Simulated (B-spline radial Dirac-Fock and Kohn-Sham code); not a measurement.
Fm, Md, Rf, Bh, Mt and Rg. Computed with a B-spline radial code: Dirac–Fock ΔSCF (average of configuration, Fermi nucleus, Breit and QED terms, no correlation).

Predict the main features of the following plot. A Moseley plot: square roots of X-ray line energies of free neutral atoms against atomic number.

Lα1 runs from 16.37 keV (Fm) to 20.62 keV (Rg), and its square root rises by 0.0450 √keV a unit of Z on average; Lβ1 runs from 21.89 keV (Fm) to 30.36 keV (Rg), and its square root rises by 0.0756 √keV a unit of Z on average; Lγ1 runs from 25.57 keV (Fm) to 35.21 keV (Rg), and its square root rises by 0.0797 √keV a unit of Z on average. The non-relativistic hydrogen-like slope for Lα1 is 0.0435 √keV.

The result:

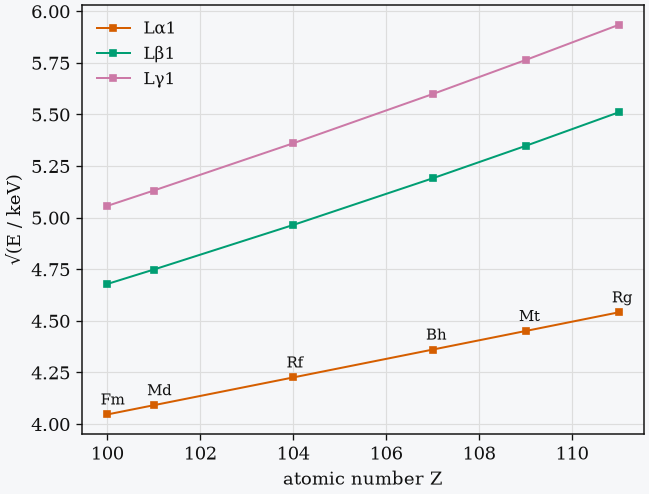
